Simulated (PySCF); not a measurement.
# C6H11NO (SMILES CN(C)C(=O)C1CC1): what the fields show

```yaml
atoms:
  - { symbol: C, position_ang: [2.1089, -1.2787, -0.5577] }
  - { symbol: N, position_ang: [1.0852, -0.2690, -0.4383] }
  - { symbol: C, position_ang: [1.3677, 1.0026, -1.0549] }
  - { symbol: C, position_ang: [-0.0321, -0.5577, 0.2985] }
  - { symbol: O, position_ang: [-0.2207, -1.6666, 0.7752] }
  - { symbol: C, position_ang: [-1.0375, 0.5303, 0.5151] }
  - { symbol: C, position_ang: [-1.8674, 0.4123, 1.7697] }
  - { symbol: C, position_ang: [-2.4899, 0.1144, 0.4552] }
  - { symbol: H, position_ang: [1.7663, -2.1775, -0.0324] }
  - { symbol: H, position_ang: [3.0585, -0.9354, -0.1113] }
  - { symbol: H, position_ang: [2.2961, -1.5263, -1.6166] }
  - { symbol: H, position_ang: [1.9562, 1.6736, -0.4020] }
  - { symbol: H, position_ang: [1.9530, 0.8341, -1.9718] }
  - { symbol: H, position_ang: [0.4495, 1.5221, -1.3536] }
  - { symbol: H, position_ang: [-0.8022, 1.5410, 0.1833] }
  - { symbol: H, position_ang: [-1.6251, -0.4421, 2.4059] }
  - { symbol: H, position_ang: [-2.1307, 1.3392, 2.2848] }
  - { symbol: H, position_ang: [-2.6728, -0.9361, 0.2166] }
  - { symbol: H, position_ang: [-3.1967, 0.8289, 0.0260] }
```

Geometry: PBE0-D3(BJ)/def2-SVP.

Method: CAM-B3LYP/def2-SVPD, SCF density, gas phase (PySCF).

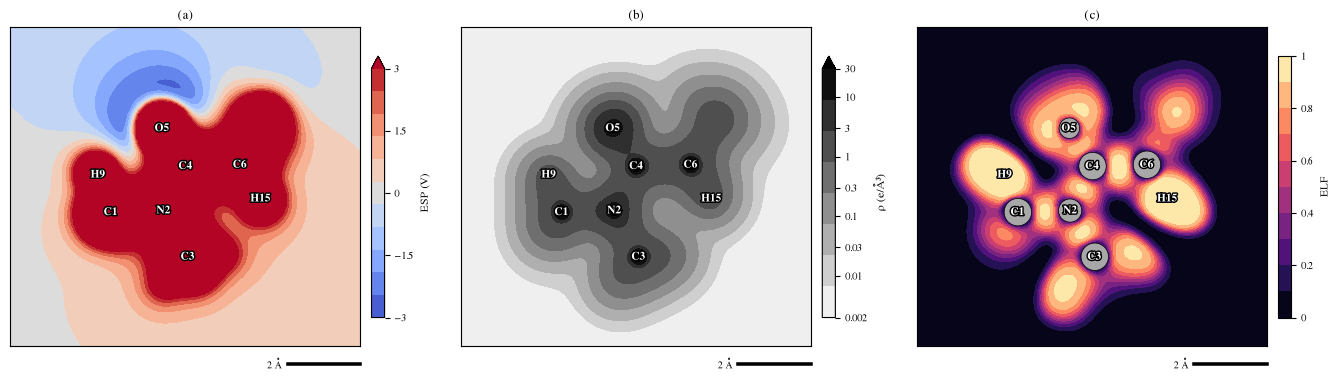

Figure 1. (a) electrostatic potential; (b) electron density; (c) ELF on the plane of atoms N2, C4 and C6. Grey discs cover the atomic cores in the ELF map.

Read the bonding off the picture.

Answer. Atoms in the plane: C, N, O and H.
C–O (1.22 Å): ρ at the midpoint is about 3.2 e/Å³; the ELF peaks at about 0.85 between the atoms; a short, multiple covalent bond.
C–N (1.37 Å): the density is about 2.3 e/Å³ at the midpoint; the ELF peaks at about 0.90 between the atoms (localised, covalent bonding).
C–C (1.50 Å): the density is about 1.8 e/Å³ at the midpoint; the ELF peaks at about 0.95 between the atoms, as expected for a covalent bond.
C–H (1.09 Å): ρ at the midpoint is about 2 e/Å³; the ELF climbs to about 1 towards the hydrogen, as it does in any bond to H; an ordinary covalent bond to hydrogen.
C–N (1.44 Å): the density is about 2 e/Å³ at the midpoint; the ELF peaks at about 0.95 between the atoms: a covalent bond.
The ELF also peaks beside O5, away from the bonds: lone-pair regions.
In this plane, outside the dense part of the molecule, the potential is most negative (−2.5 V) near O5.

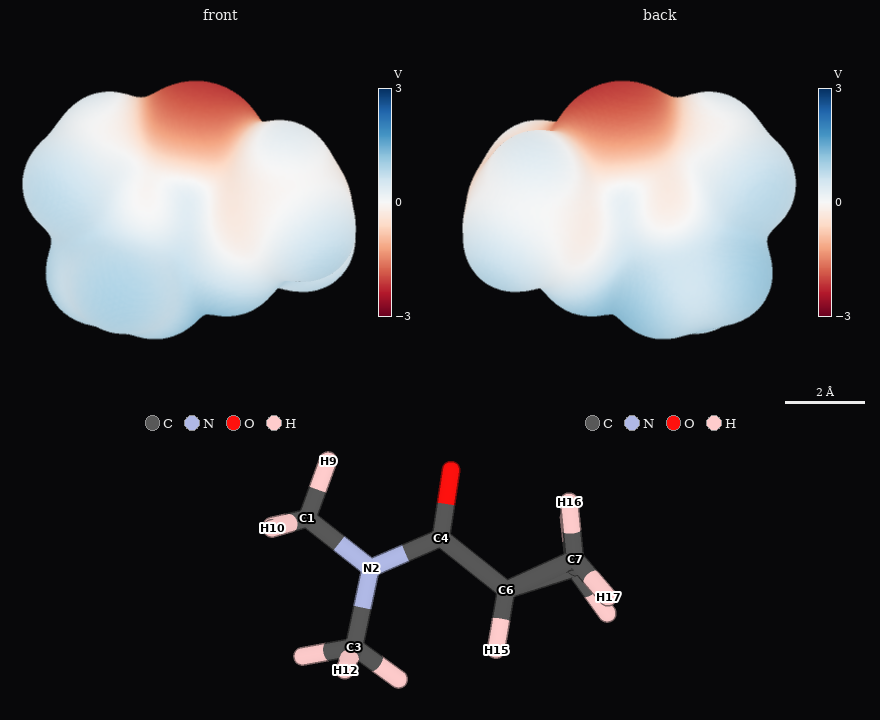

Figure 2. The electrostatic potential painted on the density surface at 0.002 e/bohr³, seen from the front and from behind; the colour scale runs from red (negative) to blue (positive). The bare structure is drawn below in the same view.

Where is the surface potential most negative and most positive?

Answer. The most negative region (about −2.1 V, or −48 kcal/mol for a unit charge) lies over O5, the most positive (about +1.2 V, or +28 kcal/mol for a unit charge) over H14 and H15. O5 is a likely acceptor of a hydrogen bond.

What dipole moment does the calculation give?

Answer. Its dipole moment is 3.71 D.

Time and hardware: the TDDFT CAM-B3LYP/def2-SVPD run behind this (19 atoms in its input) needed 41 s of wall time on one thread of AMD EPYC 9R45, with a peak memory of 1.2 GiB. The host was shared with other jobs.
